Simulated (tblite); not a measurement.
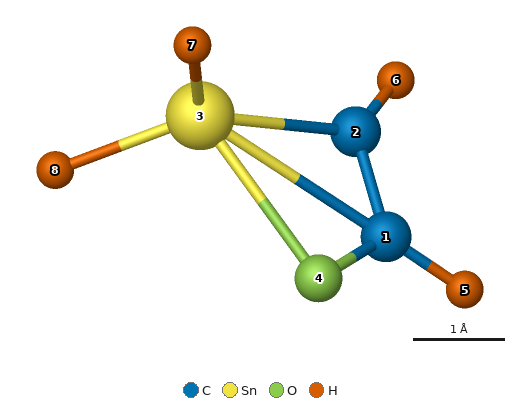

**Figure 1.** The structure as given in the input (ball-and-stick view, seen at a tilt; atoms are numbered from 1 in the order of the input). Sticks mark near contacts.

# Geometry relaxation, with input and output: C2H4OSn

C2H4OSn, computed with GFN2-xTB, R-SCC (tblite 0.8.0).

The geometry comes from this level: GFN2-xTB.

### The program's output
```
step      energy/Eh       max grad     grad norm
   0    -12.397252293    3.204e-04    5.003e-04
   1    -12.397252446    1.050e-04    2.468e-04
   2    -12.397252520    1.231e-04    2.011e-04
   3    -12.397252599    8.202e-05    1.764e-04
   4    -12.397252636    5.151e-05    1.343e-04
   5    -12.397252661    3.836e-05    1.121e-04
   6    -12.397252685    7.503e-05    1.306e-04
   7    -12.397252722    9.820e-05    1.652e-04
   8    -12.397252767    8.765e-05    1.699e-04
   9    -12.397252800    6.084e-05    1.278e-04
  10    -12.397252822    5.943e-05    9.373e-05
  11    -12.397252836    4.347e-05    8.820e-05
  12    -12.397252847    3.744e-05    7.777e-05
  13    -12.397252854    2.530e-05    5.739e-05
converged: True - Optimization terminated successfully.
final geometry (angstrom)
C     -0.696237     0.946293    -0.504118
C      0.225385     1.015153     0.474033
Sn     0.574351    -1.103202     0.339421
O     -0.950210    -0.207423    -1.042099
H     -1.247288     1.805385    -0.876191
H      0.601228     1.830641     1.059085
H      1.735759    -1.921313    -0.670369
H     -0.242998    -2.365533     1.220237
Total energy: -12.39725285 Eh
  MO   occupation   energy/eV
   7     2.0000     -13.7386
   8     2.0000     -12.2185
   9     2.0000     -11.6916
  10     2.0000     -11.3895
  11     2.0000     -10.3714
  12     0.0000      -7.5808
  13     0.0000      -5.9929
  14     0.0000      -5.2664
  15     0.0000      -3.8733
|mu|: 3.0417 D, components 1.8629 1.0065 2.1837
Charges: C1=+0.1553 C2=-0.1236 Sn3=+0.2670 O4=-0.4123 H5=+0.0420 H6=+0.0612 H7=+0.0052 H8=+0.0052
```

### Trajectory as extended XYZ (Å, eV, eV/Å), 14 frames, from step=0 to step=13
```
8
Properties=species:S:1:pos:R:3:forces:R:3 step=0 energy=-337.34642
C    -0.6970    0.9463   -0.5040    0.0165   0.0036   0.0071
C     0.2266    1.0150    0.4726   -0.0095   0.0037  -0.0020
Sn    0.5744   -1.1031    0.3393    0.0027  -0.0030  -0.0031
O    -0.9513   -0.2070   -1.0421   -0.0017  -0.0107  -0.0016
H    -1.2474    1.8055   -0.8762   -0.0039   0.0059   0.0001
H     0.6011    1.8296    1.0598   -0.0006   0.0005  -0.0017
H     1.7371   -1.9212   -0.6701   -0.0039   0.0009   0.0015
H    -0.2435   -2.3651    1.2206    0.0005  -0.0009  -0.0004
8
Properties=species:S:1:pos:R:3:forces:R:3 step=1 energy=-337.34643
C    -0.6968    0.9463   -0.5040    0.0038   0.0009  -0.0051
C     0.2265    1.0151    0.4726   -0.0018   0.0035   0.0054
Sn    0.5744   -1.1032    0.3393    0.0013  -0.0029  -0.0032
O    -0.9513   -0.2071   -1.0421    0.0015  -0.0042   0.0025
H    -1.2475    1.8055   -0.8762   -0.0013   0.0024   0.0015
H     0.6011    1.8296    1.0598   -0.0008   0.0004  -0.0019
H     1.7371   -1.9212   -0.6700   -0.0034   0.0006   0.0012
H    -0.2435   -2.3651    1.2206    0.0007  -0.0007  -0.0004
8
Properties=species:S:1:pos:R:3:forces:R:3 step=2 energy=-337.34643
C    -0.6967    0.9464   -0.5040    0.0005  -0.0002  -0.0063
C     0.2265    1.0151    0.4727   -0.0018   0.0001   0.0038
Sn    0.5744   -1.1032    0.3392    0.0002  -0.0015  -0.0023
O    -0.9513   -0.2072   -1.0420    0.0029  -0.0007   0.0037
H    -1.2475    1.8056   -0.8762   -0.0001   0.0005   0.0017
H     0.6011    1.8296    1.0598    0.0001   0.0023  -0.0007
H     1.7370   -1.9212   -0.6700   -0.0028   0.0002   0.0006
H    -0.2435   -2.3651    1.2205    0.0008  -0.0007  -0.0005
8
Properties=species:S:1:pos:R:3:forces:R:3 step=3 energy=-337.34643
C    -0.6966    0.9464   -0.5041   -0.0016  -0.0003  -0.0042
C     0.2263    1.0152    0.4728   -0.0019  -0.0028   0.0016
Sn    0.5745   -1.1033    0.3391   -0.0012   0.0007  -0.0003
O    -0.9512   -0.2073   -1.0420    0.0034   0.0017   0.0028
H    -1.2475    1.8057   -0.8761    0.0013  -0.0017   0.0013
H     0.6011    1.8297    1.0598    0.0008   0.0034  -0.0001
H     1.7369   -1.9212   -0.6700   -0.0018  -0.0004  -0.0005
H    -0.2435   -2.3652    1.2205    0.0010  -0.0005  -0.0006
8
Properties=species:S:1:pos:R:3:forces:R:3 step=4 energy=-337.34643
C    -0.6965    0.9464   -0.5042   -0.0012  -0.0002  -0.0009
C     0.2263    1.0152    0.4729   -0.0015  -0.0024   0.0011
Sn    0.5745   -1.1033    0.3391   -0.0018   0.0016   0.0011
O    -0.9511   -0.2073   -1.0419    0.0026   0.0015   0.0007
H    -1.2475    1.8057   -0.8761    0.0014  -0.0021   0.0005
H     0.6011    1.8297    1.0597    0.0006   0.0027  -0.0006
H     1.7369   -1.9212   -0.6700   -0.0012  -0.0008  -0.0011
H    -0.2435   -2.3652    1.2205    0.0011  -0.0004  -0.0008
8
Properties=species:S:1:pos:R:3:forces:R:3 step=5 energy=-337.34643
C    -0.6965    0.9464   -0.5043   -0.0001  -0.0003   0.0020
C     0.2262    1.0152    0.4729   -0.0010  -0.0007   0.0014
Sn    0.5744   -1.1033    0.3391   -0.0016   0.0017   0.0017
O    -0.9510   -0.2074   -1.0418    0.0015   0.0006  -0.0013
H    -1.2475    1.8057   -0.8761    0.0010  -0.0016  -0.0003
H     0.6011    1.8298    1.0597    0.0001   0.0014  -0.0014
H     1.7368   -1.9212   -0.6700   -0.0011  -0.0008  -0.0013
H    -0.2434   -2.3652    1.2205    0.0011  -0.0003  -0.0008
8
Properties=species:S:1:pos:R:3:forces:R:3 step=6 energy=-337.34643
C    -0.6964    0.9464   -0.5043    0.0009  -0.0005   0.0039
C     0.2261    1.0151    0.4730   -0.0005   0.0010   0.0019
Sn    0.5744   -1.1033    0.3391   -0.0010   0.0012   0.0019
O    -0.9510   -0.2074   -1.0418    0.0006  -0.0003  -0.0028
H    -1.2475    1.8056   -0.8760    0.0004  -0.0007  -0.0010
H     0.6011    1.8299    1.0596   -0.0002   0.0002  -0.0020
H     1.7367   -1.9212   -0.6700   -0.0011  -0.0006  -0.0012
H    -0.2434   -2.3652    1.2205    0.0009  -0.0003  -0.0007
8
Properties=species:S:1:pos:R:3:forces:R:3 step=7 energy=-337.34643
C    -0.6964    0.9464   -0.5044    0.0015  -0.0008   0.0050
C     0.2259    1.0151    0.4732    0.0000   0.0026   0.0023
Sn    0.5743   -1.1032    0.3391    0.0003   0.0001   0.0018
O    -0.9508   -0.2074   -1.0418   -0.0005  -0.0011  -0.0039
H    -1.2475    1.8056   -0.8760   -0.0002   0.0004  -0.0018
H     0.6011    1.8301    1.0595   -0.0004  -0.0007  -0.0021
H     1.7365   -1.9212   -0.6701   -0.0013  -0.0001  -0.0009
H    -0.2433   -2.3653    1.2204    0.0006  -0.0004  -0.0004
8
Properties=species:S:1:pos:R:3:forces:R:3 step=8 energy=-337.34643
C    -0.6963    0.9464   -0.5043    0.0012  -0.0009   0.0045
C     0.2258    1.0151    0.4735    0.0002   0.0032   0.0021
Sn    0.5742   -1.1032    0.3392    0.0021  -0.0014   0.0012
O    -0.9506   -0.2074   -1.0418   -0.0011  -0.0012  -0.0039
H    -1.2474    1.8055   -0.8760   -0.0007   0.0012  -0.0022
H     0.6011    1.8302    1.0594   -0.0002  -0.0009  -0.0014
H     1.7363   -1.9213   -0.6702   -0.0016   0.0005  -0.0004
H    -0.2432   -2.3653    1.2203    0.0001  -0.0005   0.0001
8
Properties=species:S:1:pos:R:3:forces:R:3 step=9 energy=-337.34643
C    -0.6962    0.9464   -0.5042   -0.0001  -0.0007   0.0022
C     0.2256    1.0151    0.4737    0.0000   0.0021   0.0013
Sn    0.5742   -1.1031    0.3393    0.0031  -0.0022   0.0006
O    -0.9504   -0.2074   -1.0419   -0.0008  -0.0004  -0.0025
H    -1.2473    1.8054   -0.8760   -0.0005   0.0012  -0.0019
H     0.6011    1.8304    1.0592    0.0004  -0.0002  -0.0002
H     1.7361   -1.9213   -0.6702   -0.0016   0.0009  -0.0001
H    -0.2431   -2.3654    1.2202   -0.0004  -0.0007   0.0006
8
Properties=species:S:1:pos:R:3:forces:R:3 step=10 energy=-337.34643
C    -0.6962    0.9463   -0.5042   -0.0013  -0.0002  -0.0002
C     0.2255    1.0151    0.4738   -0.0005   0.0003   0.0003
Sn    0.5742   -1.1031    0.3393    0.0031  -0.0018   0.0003
O    -0.9503   -0.2074   -1.0420    0.0000   0.0006  -0.0007
H    -1.2473    1.8054   -0.8761   -0.0001   0.0005  -0.0012
H     0.6012    1.8305    1.0591    0.0008   0.0006   0.0008
H     1.7360   -1.9213   -0.6703   -0.0013   0.0009  -0.0001
H    -0.2430   -2.3654    1.2202   -0.0006  -0.0009   0.0008
8
Properties=species:S:1:pos:R:3:forces:R:3 step=11 energy=-337.34643
C    -0.6962    0.9463   -0.5041   -0.0016   0.0002  -0.0016
C     0.2255    1.0151    0.4739   -0.0009  -0.0009  -0.0003
Sn    0.5742   -1.1032    0.3394    0.0022  -0.0008   0.0003
O    -0.9503   -0.2074   -1.0420    0.0006   0.0010   0.0006
H    -1.2473    1.8054   -0.8761    0.0003   0.0000  -0.0006
H     0.6012    1.8306    1.0591    0.0008   0.0008   0.0011
H     1.7359   -1.9213   -0.6703   -0.0009   0.0006  -0.0004
H    -0.2430   -2.3655    1.2202   -0.0005  -0.0009   0.0008
8
Properties=species:S:1:pos:R:3:forces:R:3 step=12 energy=-337.34644
C    -0.6962    0.9463   -0.5041   -0.0012   0.0005  -0.0019
C     0.2254    1.0151    0.4740   -0.0009  -0.0012  -0.0006
Sn    0.5743   -1.1032    0.3394    0.0010   0.0003   0.0006
O    -0.9503   -0.2074   -1.0421    0.0008   0.0009   0.0012
H    -1.2473    1.8054   -0.8762    0.0004  -0.0003  -0.0002
H     0.6012    1.8306    1.0591    0.0006   0.0003   0.0010
H     1.7358   -1.9213   -0.6703   -0.0003   0.0002  -0.0008
H    -0.2430   -2.3655    1.2202   -0.0004  -0.0008   0.0007
8
Properties=species:S:1:pos:R:3:forces:R:3 step=13 energy=-337.34644
C    -0.6962    0.9463   -0.5041   -0.0002   0.0005  -0.0013
C     0.2254    1.0151    0.4740   -0.0008  -0.0006  -0.0004
Sn    0.5744   -1.1032    0.3394    0.0001   0.0010   0.0009
O    -0.9502   -0.2074   -1.0421    0.0005   0.0004   0.0010
H    -1.2473    1.8054   -0.8762    0.0002  -0.0001  -0.0002
H     0.6012    1.8306    1.0591    0.0002  -0.0005   0.0005
H     1.7358   -1.9213   -0.6704    0.0001  -0.0001  -0.0010
H    -0.2430   -2.3655    1.2202   -0.0002  -0.0006   0.0006
```

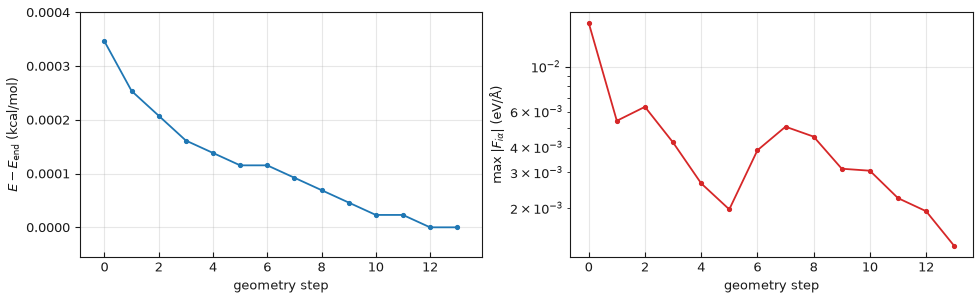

**Figure 2.** Progress of the relaxation, step by step (steps are counted from 0). No atom moves by more than 0.005 Å after the best rigid fit. The energy falls by next to nothing (0.0 kcal/mol) in 13 geometry steps. The largest force component goes from 0.016 to 0.0013 eV/Å.

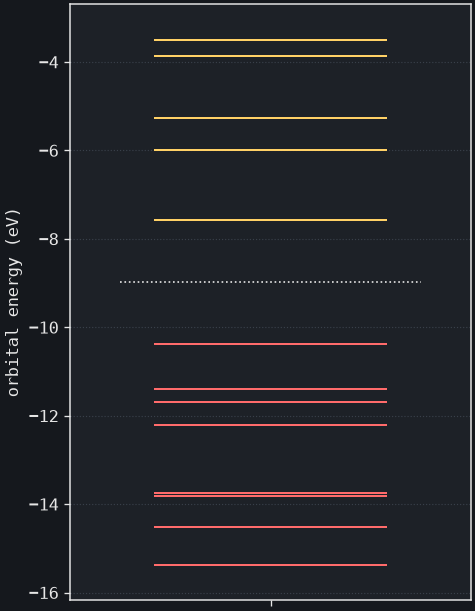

**Figure 3.** Orbital energies near the frontier; the dotted line parts filled from empty levels, and levels within 0.02 eV of each other stand side by side. Highest filled −10.37 eV, lowest empty −7.58 eV, 2.79 eV apart.

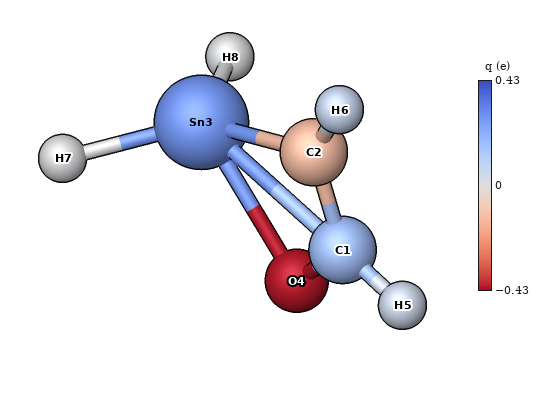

**Figure 4.** Mulliken charges, as the colour of each atom (ball-and-stick view, seen at a tilt; atoms are numbered from 1 in the order of the input). By element: C −0.12 to +0.16, Sn +0.27, O −0.41 and H +0.01 to +0.06 e.

This output came from the following input.

### Input (job.py)
```python
import json
import numpy as np
from tblite.interface import Calculator
from tblite.interface import symbols_to_numbers
from scipy.optimize import minimize

symbols = list(map(str, np.loadtxt("input.xyz", skiprows=2, usecols=0, dtype=str, ndmin=1)))
numbers = np.array(symbols_to_numbers(symbols))
positions = np.loadtxt("input.xyz", skiprows=2, usecols=(1, 2, 3), ndmin=2) / 0.52917721

calc = Calculator("GFN2-xTB", numbers, positions, charge=0, uhf=0)
calc.set("verbosity", 0)
calc.set("accuracy", 0.01)
last, frames, energies, grads = [None], [], [], []

def fun(x):
    calc.update(x.reshape(-1, 3))
    last[0] = calc.singlepoint(last[0])
    return float(last[0].get('energy')), last[0].get('gradient').ravel()

def show(x):
    e, g = fun(x)
    frames.append(x.reshape(-1, 3).tolist())
    energies.append(e)
    grads.append(g.reshape(-1, 3).tolist())
    print(f"{len(energies) - 1:4d} {e:16.9f} {np.abs(g).max():12.3e} {np.linalg.norm(g):12.3e}")

print("step      energy/Eh       max grad     grad norm")
show(positions.ravel())
opt = minimize(fun, positions.ravel(), jac=True, method="BFGS", callback=show, options={"gtol": 3e-05, "maxiter": 500})
print("converged:", opt.success, "-", opt.message)
fun(opt.x)
result = last[0]
final = opt.x.reshape(-1, 3)
print("final geometry (angstrom)")
for s, p in zip(symbols, final * 0.529177210903):
    print(f"{s:<2} {p[0]:12.6f} {p[1]:12.6f} {p[2]:12.6f}")
print(f"Total energy: {result.get('energy'):.8f} Eh")
eps = np.atleast_2d(result.get("orbital-energies")) * 27.211386
occ = np.atleast_2d(result.get("orbital-occupations"))
filled = occ.sum(axis=0) if eps.shape[0] == 1 else occ[0]
homo = np.nonzero(filled > 0.5)[0].max()
print("  MO   occupation   energy/eV")
for i in range(max(0, homo - 4), min(eps.shape[1], homo + 5)):
    print(f"{i + 1:4d} {filled[i]:10.4f} {eps[0, i]:12.4f}")
mu = result.get("dipole") * 2.541746
print(f"|mu|: {np.linalg.norm(mu):.4f} D, components " + " ".join(f"{c:.4f}" for c in mu))
q = result.get("charges")
print("Charges:", " ".join(f"{s}{i + 1}={c:+.4f}" for i, (s, c) in enumerate(zip(symbols, q))))
out = {k: np.asarray(result.get(k)).tolist() for k in ("energy", "gradient", "charges", "dipole", "orbital-energies", "orbital-occupations")}
out.update(symbols=symbols, positions=(positions * 0.529177210903).tolist(), final=final.tolist(), frames=frames, step_energies=energies, grads=grads, success=bool(opt.success))
json.dump(out, open("results.json", "w"))
```

### File input.xyz
```
8

C     -0.697010     0.946300    -0.504020
C      0.226610     1.015030     0.472630
Sn     0.574360    -1.103120     0.339320
O     -0.951270    -0.206960    -1.042060
H     -1.247430     1.805480    -0.876220
H      0.601120     1.829610     1.059850
H      1.737150    -1.921230    -0.670050
H     -0.243540    -2.365110     1.220550
```

Launched with:
```bash
python job.py
```

### Results in brief

| quantity | value |
| --- | --- |
| outcome | converged |
| total energy | −12.397253 hartree |
| basis functions | 25 |
| largest force | 0.001 eV/Å |
| HOMO | −10.37 eV |
| LUMO | −7.58 eV |
| dipole moment | 3.04 D |
| hardware | 1 thread of Intel Xeon @ 2.50GHz (Skylake/Cascade Lake), 189 GiB of memory available, shared host |
| wall time | 1.2 s |
| peak memory | 0.081 GiB |
